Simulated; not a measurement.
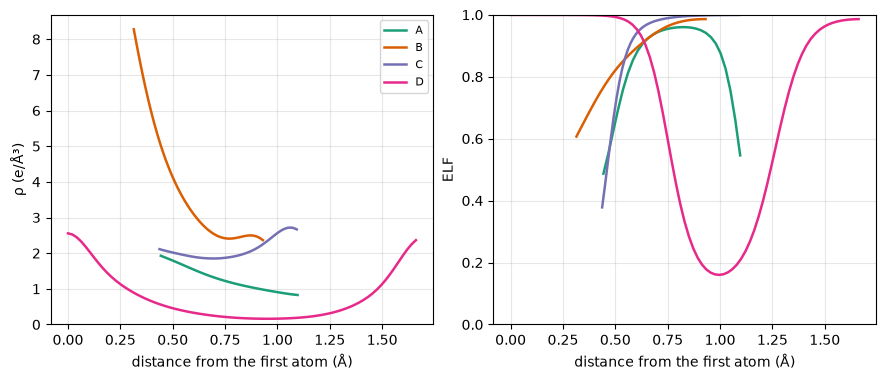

The picture shows: C$_{2}$H$_{8}$Si···HF. Electron density and electron localisation function along straight lines between neighbouring atoms. The curves leave out the atomic cores.

The product side of a reaction path; geometry: PBE0-D4/def2-TZVP.

Computed with an electronic-structure code, RKS PBE0-D4/def2-TZVPP.

```yaml
atoms:
  - { symbol: Si, position_ang: [-0.6557, -0.0668, -0.4543] }
  - { symbol: F, position_ang: [2.6746, -0.0602, -0.9018] }
  - { symbol: H, position_ang: [0.2200, -0.2082, -1.6733] }
  - { symbol: H, position_ang: [-2.0489, -0.1464, -0.9725] }
  - { symbol: C, position_ang: [-0.2910, -1.4844, 0.7021] }
  - { symbol: H, position_ang: [1.8373, -0.1270, -1.3025] }
  - { symbol: C, position_ang: [-0.3253, 1.5977, 0.3203] }
  - { symbol: H, position_ang: [0.7545, -1.4593, 1.0187] }
  - { symbol: H, position_ang: [-0.9194, -1.4259, 1.5943] }
  - { symbol: H, position_ang: [-0.4784, -2.4458, 0.2191] }
  - { symbol: H, position_ang: [-0.5296, 2.4077, -0.3831] }
  - { symbol: H, position_ang: [-0.9568, 1.7462, 1.1998] }
  - { symbol: H, position_ang: [0.7190, 1.6724, 0.6331] }
```

### Which curve belongs to which contact (C–H, C–Si, F–H and H–H)? The first atom named is at distance zero.

Curve A: C–Si (1.87 Å): the density is about 0.98 e/Å³ at the midpoint; the ELF peaks at about 0.95 between the atoms; a covalent bond. Curve B: F–H (0.93 Å): the density is about 4.6 e/Å³ at the midpoint; the ELF climbs to about 1 towards the hydrogen, as it does in any bond to H: a covalent bond by its length. Curve C: C–H (1.09 Å): ρ at the midpoint is about 2 e/Å³; the ELF climbs to about 1 towards the hydrogen (an ordinary covalent bond to hydrogen). Curve D: H3···H6 (1.66 Å): the density falls to about 0.16 e/Å³ on the way; the ELF dips to about 0.15 between them.

The PBE0-D4/def2-TZVPP run behind this (13 atoms in its input) took 7.5 s of wall time on 4 threads of Intel Xeon at 2.5 GHz. Launch command: `dft run in.yaml --threads 4 --pin off --events-out ev --progress --plain --max-ram 9574MiB`. The host was shared, and the program was a development build.
